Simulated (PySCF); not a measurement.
# C$_{2}$H$_{8}$N$_{2}$O$_{2}$Si$_{2}$: what the fields show

The calculation's input:

```
{"job": {"kind": "nmr", "xc": "PBE0", "basis": "pcSseg-1"}, "charge": 0, "multiplicity": 1}
O      3.706953     0.479249    -0.962233
C      2.600136     0.781274    -0.594304
Si     1.145199    -0.456852    -0.517129
N     -0.207275     0.206706    -1.327930
C     -1.521827    -0.033955    -0.755648
Si    -1.289675    -0.480993     1.084786
O     -1.931282     0.552661     2.159568
N      0.438196    -0.465625     1.062857
H      2.410197     1.830428    -0.275630
H      1.616936    -1.788052    -0.919106
H     -0.221332     0.343738    -2.326652
H     -2.028729    -0.849929    -1.281721
H     -2.140922     0.857450    -0.896573
H     -1.897776    -1.742479     1.478423
H     -1.662962     1.468878     2.180649
H      0.976566    -0.693554     1.879231
```

Run with:

```sh
OMP_NUM_THREADS=1 python probes_run.py task.json out
```

Geometry: GFN2-xTB.

The calculation used PBE0/pcSseg-1, SCF density, gas phase, non-relativistic in PySCF.

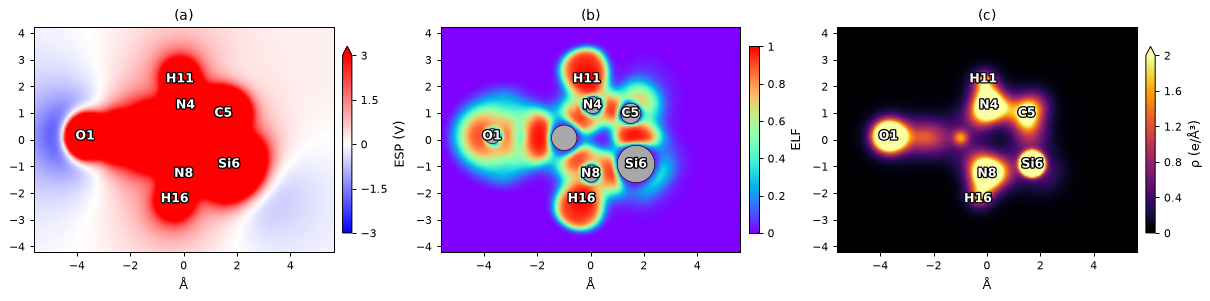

Figure 1. (a) molecular electrostatic potential; (b) electron localisation function; (c) total electron density on the plane of atoms N4, C5 and Si6. Grey discs cover the atomic cores in the ELF map.

### What do the fields say about this system?

The section cuts through O, N, C, Si and H sites.
C–N (1.45 Å): ρ at the midpoint is about 1.8 e/Å³; the ELF peaks at about 0.90 between the atoms; localised, covalent bonding.
Si–N (1.73 Å): the density is about 1.1 e/Å³ at the midpoint; the ELF peaks at about 0.90 between the atoms, as expected for a shared but strongly polarised pair.
C–Si (1.91 Å): ρ is about 0.95 e/Å³ halfway; the ELF peaks at about 1 between the atoms; a covalent bond.
N–H (1.00 Å): ρ is about 2.8 e/Å³ halfway; the ELF climbs to about 1 towards the hydrogen, as it does in any bond to H: an ordinary covalent bond to hydrogen.
The ELF also peaks beside O1, away from the bonds: lone-pair regions.
In this plane, outside the dense part of the molecule, the potential is most negative (−1.8 V) near O1.

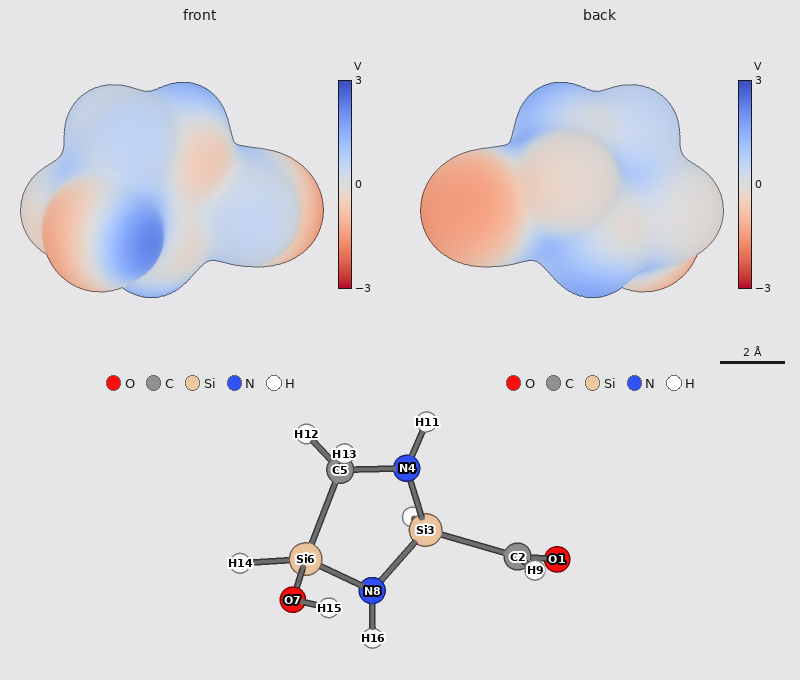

Figure 2. The electrostatic potential painted on the density surface at 0.001 e/bohr³, seen from the front and from behind; red is negative and blue positive. The bare structure is drawn below in the same view.

### Describe the electrostatic potential map.

The most negative region (about −1.4 V) lies over O1, the most positive (about +2.1 V) over H15. O1 is a likely acceptor of a hydrogen bond.

### How polar is the molecule by this calculation?

Its dipole moment is 2.30 D.

Run time: the PBE0/pcSseg-1 NMR shielding run behind this (16 atoms in its input) took 44 s on one thread of Arm Neoverse V1, with a peak memory of 0.84 GiB. The host was shared with other jobs.
